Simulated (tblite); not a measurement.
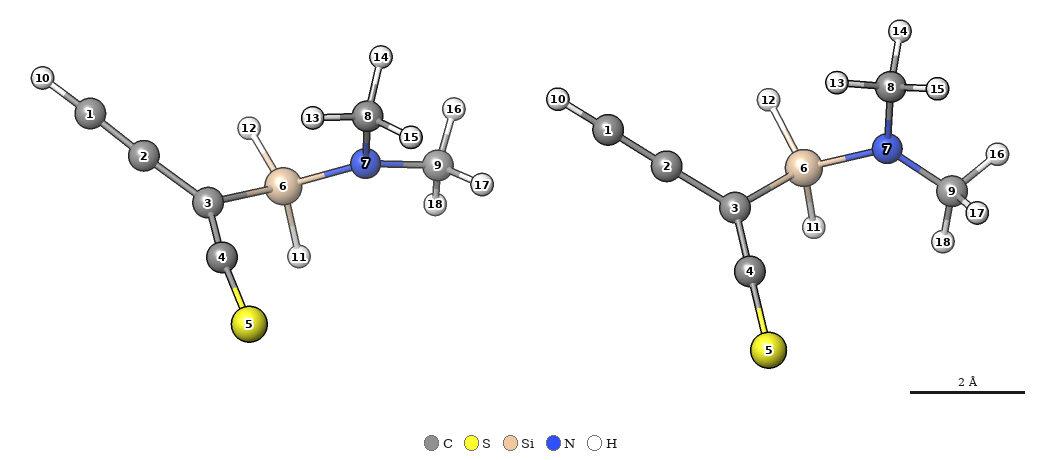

Two geometries of C6H9NSSi, drawn at one scale. One is the start of a relaxation, the other its converged end. The picture is a ball-and-stick view, seen face on.

Method: GFN2-xTB geometry optimisation, gas phase in tblite 0.8.0. 

Q: Which one is relaxed?

A: The left one is the relaxed one. The energy falls by 54.6 kJ/mol in 149 geometry steps. The atom that moves furthest after the best rigid fit is H16 (0.95 Å). Largest moves by element: H 0.95 Å, S 0.71 Å, C 0.62 Å, Si 0.33 Å, N 0.27 Å. Some distances before and after: C4–S5 1.625 → 1.560 Å, C3–Si6 1.860 → 1.916 Å, N7–C9 1.389 → 1.442 Å, N7–C8 1.402 → 1.445 Å. Among the angles between lasting bonds that change: C8–N7–C9 120.1° → 112.2°, C3–C4–S5 178.5° → 172.2°, N7–Si6–H11 112.5° → 106.2°. Among other motions, groups turn about Si6–N7 by about 40°, N7–C8 by about 25°.

The GFN2-xTB geometry optimisation behind this (18 atoms in its input) took 1.5 s on one thread of Arm Neoverse V1, with a peak memory of 0.18 GiB. The host was shared, so the time is rough.
